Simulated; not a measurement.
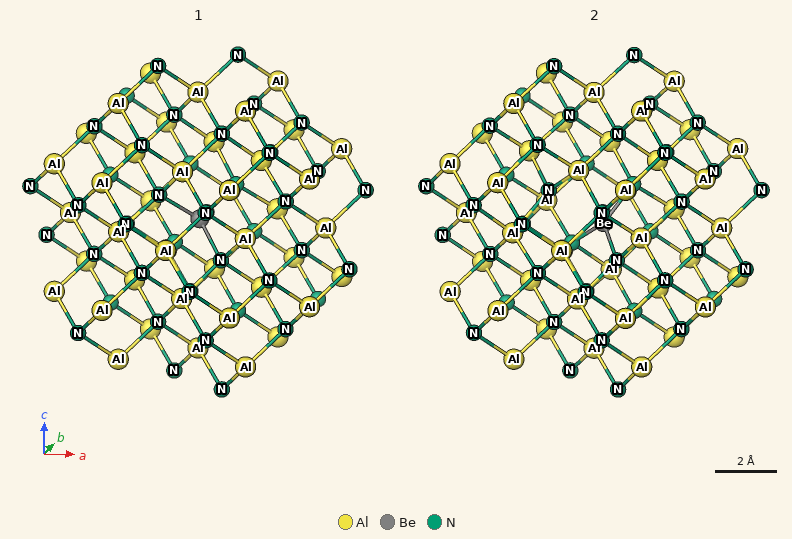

Two geometries of a defect cell of composition Al$_{31}$BeN$_{32}$ (cell charge +1), drawn at one scale. One is the start of a relaxation, the other its converged end. Style: ball-and-stick. Shown: the atoms within 5.8 Å of the atom that moves most (axes of the cell of the calculation (origin shifted)), slightly off an axis.

These are results of DFT, HSE06, PAW, plane waves, not measurements. Set-up: plane-wave cutoff 420 eV; k-point mesh 1 × 1 × 1; mesh shifted by (0.25, 0.25, 0.25); collinear spin; atoms relaxed in a fixed cell; force threshold 0.03 eV/Å; at most 80 steps.

Which of the two is the end point?

Answer. Structure 2 is the relaxed one. After 11 geometry steps the energy has fallen by 0.363 eV per cell of the calculation. The largest force component goes from 0.6 to 0.0091 eV/Å. The largest move is that of the Be atom, 0.35 Å roughly along [1 1 −1]. Largest moves by element: Be 0.35 Å, N 0.30 Å, Al 0.09 Å. The cell doesn't change. Some distances before and after: Be–N 1.873 → 2.526 Å, Be–N 1.734 → 1.640 Å, Be–N 1.857 → 1.765 Å, Al–N 1.904 → 1.956 Å. Bonds break, among them: Be–N (1.87 → 2.53 Å). Among the angles between lasting bonds that change: Al–N–Be 111.4° → 100.7°, N–Be–N 112.0° → 121.6°, N–Al–N 110.4° → 100.8°.

Limits of the set-up: the cell is charged, on a uniform background, and energies carry no finite-size correction.

Timing: the HSE06 relaxation behind this (64 atoms in its input) took 35 s of wall time on one NVIDIA GB200 GPU, with 8 threads of Arm Neoverse V2. Command: `dft run in.yaml --threads 8 --pin off --max-ram 118750MiB --runs-dir r --events-out ev --progress --plain --backend cuda --devices 0, --max-vram 170GiB`. The host was shared with other jobs. The program was a development build.
